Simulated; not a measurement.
## Single-point calculation, with input and output: Hf$_{3}$Zr

- system: Hf$_{3}$Zr (Pm-3m, 4 atoms in the cell)
- method: DFT PBE, scalar-relativistic, plane waves, PAW, no spin polarisation

The structure was made by swapping elements on the sites of another compound; it need not be a known phase. It belongs to a series of runs on one base structure; here: Cu3Au (L1_2) type (Pm-3m, No. 221). Figures and captions count atoms from 1; the log counts them from 0 in places.

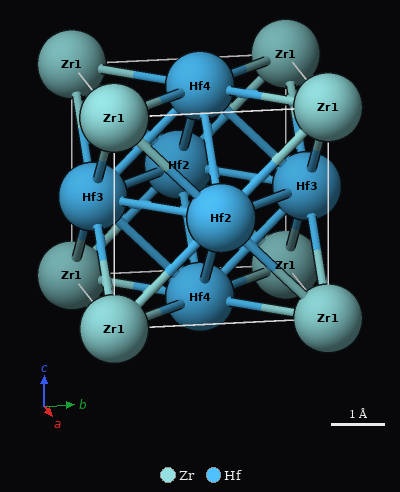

Figure 1. The structure as given in the input (ball-and-stick view of the cell of the calculation, seen slightly off an axis; atoms are numbered from 1 in the order of the input).

**Input**
```yaml
crystal:
  lattice:
    - [4.183924041, 0.0, 0.0]
    - [0.0, 4.183924041, 0.0]
    - [0.0, 0.0, 4.183924041]
  atoms:
    - { symbol: Zr, position: [0.0, 0.0, 0.0] }
    - { symbol: Hf, position: [0.0, 0.5, 0.5] }
    - { symbol: Hf, position: [0.5, 0.0, 0.5] }
    - { symbol: Hf, position: [0.5, 0.5, 0.0] }
basis:
  ecutwfc: 420
kpoints:
  mp_grid: { grid: [4, 4, 4] }
hamiltonian:
  xc: pbe
scf:
  occupations: { method: gaussian, width: 0.1 }
  lower_state_search: "off"
output:
  forces: true
  stress: true
  eigenvalues: true
```

Run on 1 thread of Arm Neoverse V1, 24 GiB of memory available, shared host.

Run as:
```bash
dft run input.yaml --threads 1 --pin off --max-ram 2560MiB --backend cpu --events-out ev --progress --plain --runs-dir out
```

**The program's output**
```
Engine: dft, aarch64-unknown-linux-gnu
Pseudopotentials: kind: paw
Pseudopotential: Zr, paw, valence charge 12, recommended cutoff 420 eV (normal), Zr.paw
Pseudopotential: Hf, paw, valence charge 26, recommended cutoff 420 eV (normal), Hf.paw
Functional definition: PBE
  parameter kappa = 0.804
  parameter beta = 0.06672455060314922
  exchange = pbe_x(kappa = kappa, mu = beta*pi^2/3)
  correlation = pbe_c(beta = beta)
Crystal: 4 atoms, lattice volume = 73.241 Å³
Basis set: ecut = 420 eV, 1365 PW (Γ), exchange–correlation on 60×60×60 points (8 copies of the dense FFT grid, shifted against one another)
Bands: 54, of which v1, the nominal top of the filled ones, is band 45 counted from 1 (44 counted from 0)
Symmetry: 48 space group operations
Space group: Pm-3m (ITA 221), of the structure as read, at distance tolerance 4.2e-5 Å
k-points: 10 of 64
Non-local potential: Zr, projectors of the file, l = 0: 3, l = 1: 2, l = 2: 2, l = 3: 2
Non-local potential: Hf, projectors of the file, l = 0: 3, l = 1: 2, l = 2: 2, l = 3: 3
PAW form: soft (Blöchl's): semilocal exchange-correlation on the pseudo side does not see the compensation charge
PAW one-centre angular grid: Zr, 590 points (default); XC on 64 Gauss nodes
PAW one-centre angular grid: Hf, 590 points (default); XC on 64 Gauss nodes
Initial density: superposition of atomic densities (neutral atoms: chi_scale 0, normalization atom), corrected by the library's trained network
Initial wavefunctions: pseudopotential atomic-orbital guess
Functional: x = pbe(κ = 0.804, μ = 0.2195149727645171), c = pbe(β = 0.06672455060314922)
SCF iter   1: F=—  HF=-51346.314264 eV  |F-HF|=—  |Δ(HF+E_count)|=         —  Δρ=3.18e-3  dr2=5.20e-3  ethr=1.77e-3  ⟨swp⟩=4.3  Hψ=1581  notcnv=0
preconditioner: auto → Resta (q_TF=auto, 2.824 Å⁻¹)  ε∞=6.3  [insulator: Δε(μ)=0.266 eV  Ē_g=17.012 eV  σ=0.100 eV  W_gap=0.55  n_scr=26 (ndim 8)  ℏωp=39.3 eV  f_vac=0.000  D(μ)=5.56/eV (n_scr^D=80)  ε∞_Penn≈6.3]
SCF iter   2: F=—  HF=-51346.315188 eV  |F-HF|=—  |Δ(HF+E_count)|=   9.24e-4  Δρ=1.93e-3  dr2=1.56e-3  ethr=5.78e-6  ⟨swp⟩=2.0  Hψ=1020  notcnv=0  defer=1
SCF iter   3: F=—  HF=-51346.315673 eV  |F-HF|=—  |Δ(HF+E_count)|=   4.85e-4  Δρ=6.33e-4  dr2=2.09e-4  ethr=1.73e-6  ⟨swp⟩=2.0  Hψ=929  notcnv=0  defer=1
SCF iter   4: F=—  HF=-51346.315342 eV  |F-HF|=—  |Δ(HF+E_count)|=   3.31e-4  Δρ=1.90e-4  dr2=1.86e-5  ethr=2.32e-7  ⟨swp⟩=2.3  Hψ=994  notcnv=0  defer=1
SCF iter   5: F=—  HF=-51346.315391 eV  |F-HF|=—  |Δ(HF+E_count)|=   4.93e-5  Δρ=4.79e-5  dr2=1.77e-6  ethr=2.07e-8  ⟨swp⟩=3.0  Hψ=1031  notcnv=0  defer=1
SCF iter   6: F=—  HF=-51346.315390 eV  |F-HF|=—  |Δ(HF+E_count)|=   1.35e-6  Δρ=9.84e-6  dr2=8.30e-8  ethr=1.11e-10  ⟨swp⟩=9.3  Hψ=3221  notcnv=0
SCF iter   7: F=-51346.315390 eV  HF=-51346.315390 eV  |F-HF|=1.70e-8  |Δ(HF+E_count)|=   4.94e-8  Δρ=1.78e-6  dr2=3.06e-9  ethr=9.22e-11  ⟨swp⟩=5.0  Hψ=2063  notcnv=0
SCF 1 converged in 7 iterations: F = -51346.315390 eV  dr2 = 3.06e-9
  greatest PAW one-centre occupation: 0.998 electrons in one spin orbital (limit 2), on the Hf atom at site 3 (counted from 0), in its partial waves of l = 0
SCF converged after 7 iterations
Free energy (F): -51346.315390 eV
Harris-Foulkes:  -51346.315390 eV  (|F-HF|=1.70e-8)
Internal energy: -51346.287810 eV  (E = F + TS)
E sigma→0 (E₀):  -51346.301600 eV
Entropy (-TS):   -0.027580 eV (-6.895 meV/atom)
Fermi energy:    22.967358 eV
--- Per-component energies (eV) ---
  E_band       = 399.923224
  E_kinetic    = 1641.481715
  E_local      = -15189.367281  (includes V_loc(G=0)·N_el)
  E_nonlocal   = -3648.551312
  E_hartree    = 7216.372161
  E_xc         = -1074.362385
  E_vxc        = -1006.058047  (∫ρ·V_xc dr)
  E_paw        = -23744.705779  (= ΣΔE_a)
  E_vpaw       = 4169.667378  (= ΣTr[D̂ρ^β])
  E_aug_tail   = 0.000021  (compensation charges beyond the density's cutoff)
  E_ewald      = -16547.154949
  E_smearing   = -0.027580  (= −TS)
  E_closure    = 0.000000  (closes the sum)
  Σ components = -51346.315390   (vs F -51346.315390, Δ=0.00e0)
--- Forces (eV/Å), atoms counted from 1 ---
  atom   1  Zr    -0.00000000    -0.00000000     0.00000000
  atom   2  Hf     0.00000000     0.00000000    -0.00000000
  atom   3  Hf     0.00000000    -0.00000000     0.00000000
  atom   4  Hf     0.00000000    -0.00000000     0.00000000
  max |Σ_I F_I| component: 1.29e-28 eV/Å
--- Stress (GPa, compression-positive) ---
       31.520162       0.000000       0.000000
        0.000000      31.520162       0.000000
        0.000000       0.000000      31.520162
  P = ⅓ Tr σ = 31.5202 GPa (315.202 kbar)
--- Band table (eV; the first three rows and the last of 10) ---
  k-point 0: bands = ["-38.3551", "-38.2026", "-38.2026", "-24.9652", "-7.6542", "-7.6542", "-7.6542", "-6.9613", "-6.9613", "-6.9613", "-6.6022", "-6.6022", "-6.6022", "-3.0761", "-3.0761", "-3.0761", "11.7036", "11.7335", "11.7335", "11.7335", "11.7369", "11.7369", "11.7369", "11.7593", "11.7593", "11.7593", "11.7814", "11.7814", "11.7814", "11.7911", "11.7911", "11.7911", "11.8183", "11.8183", "11.8239", "11.8239", "11.8239", "15.5684", "18.6985", "18.6985", "18.9576", "19.9354", "19.9354", "19.9354", "24.2618", "24.2618", "24.2618", "27.0219", "27.0219", "27.0219", "27.7387", "27.7387", "30.3800", "30.3800"]
  k-point 1: bands = ["-38.3356", "-38.2220", "-38.2024", "-24.9661", "-7.5607", "-7.5607", "-7.5061", "-7.0030", "-7.0030", "-6.9766", "-6.7580", "-6.6514", "-6.6514", "-3.1541", "-3.1040", "-3.1040", "11.7153", "11.7349", "11.7356", "11.7356", "11.7431", "11.7443", "11.7443", "11.7509", "11.7618", "11.7618", "11.7713", "11.7793", "11.7793", "11.7848", "11.7848", "11.7868", "11.8012", "11.8090", "11.8133", "11.8133", "11.8182", "16.4571", "19.0837", "19.4357", "19.6238", "20.3796", "20.6321", "20.6321", "23.3010", "24.8041", "24.8041", "25.2047", "25.2047", "25.2934", "26.4553", "27.9878", "28.1517", "28.1616"]
  k-point 2: bands = ["-38.3040", "-38.2534", "-38.2022", "-24.9669", "-7.4220", "-7.4220", "-7.1815", "-7.1008", "-7.1008", "-7.0904", "-6.9918", "-6.6894", "-6.6894", "-3.2305", "-3.1318", "-3.1318", "11.7332", "11.7350", "11.7366", "11.7366", "11.7431", "11.7580", "11.7580", "11.7615", "11.7616", "11.7679", "11.7679", "11.7696", "11.7696", "11.7763", "11.7810", "11.7810", "11.7819", "11.7862", "11.7991", "11.7991", "11.8181", "18.2078", "18.7155", "20.5037", "20.6328", "21.6011", "21.6489", "22.4361", "22.4361", "22.6560", "22.6560", "24.4571", "24.5088", "25.8491", "26.0485", "26.3557", "26.3557", "26.5902"]
  k-point 9: bands = ["-38.2523", "-38.2523", "-38.2523", "-24.9631", "-7.9578", "-7.6264", "-7.6264", "-7.6264", "-6.6114", "-6.6114", "-6.6114", "-6.6059", "-6.6059", "-3.0636", "-3.0636", "-3.0636", "11.6948", "11.7009", "11.7009", "11.7009", "11.7203", "11.7203", "11.7390", "11.7390", "11.7390", "11.7862", "11.7862", "11.7862", "11.8010", "11.8010", "11.8010", "11.8135", "11.8135", "11.8269", "11.8269", "11.8269", "11.8531", "18.6568", "18.6568", "18.6568", "19.5059", "23.8501", "23.8501", "23.9514", "23.9514", "23.9514", "24.0276", "24.0276", "24.0276", "24.3535", "24.6860", "24.6860", "24.6860", "30.2842"]
```

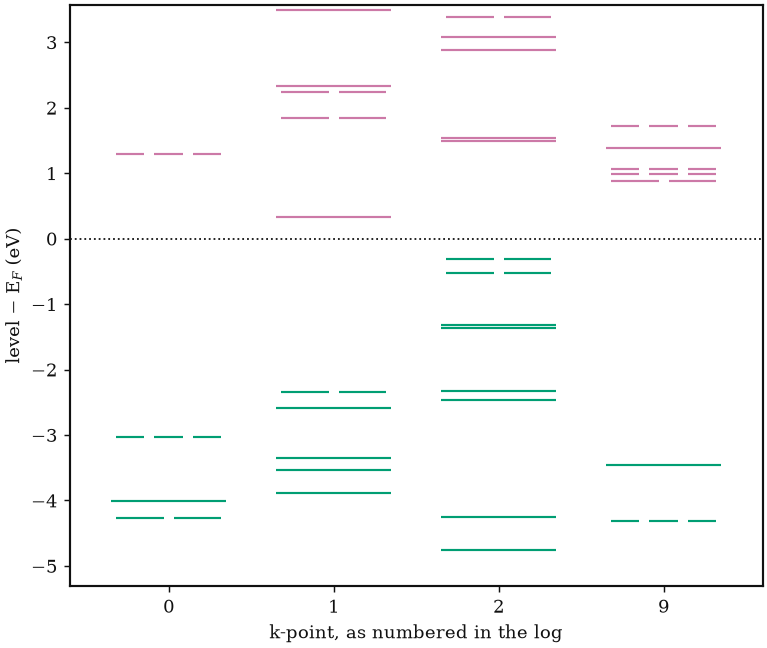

Figure 2. Kohn–Sham levels near the Fermi level (dotted) at the few k-points that the log prints; levels within 0.02 eV of each other stand side by side. The system is metallic on the full mesh.

**Results in brief**

| quantity | value |
| --- | --- |
| outcome | converged |
| space group (tolerance 0.01 Å) | Pm-3m (221) |
| electrons treated | 90 |
| free energy | −51346.3154 eV |
| Fermi energy | 22.967 eV |
| gap on the k-point mesh | none (metallic) |
| pressure | 31.52 GPa |
| largest force (length of the vector) | under 0.001 eV/Å |
| wall time | 3.1 s |
| peak memory | 0.35 GiB |

**Remarks**

Spin–orbit coupling is left out, which matters for Hf. The cell is under a pressure of 32 GPa at this level, so it is not at its equilibrium volume.
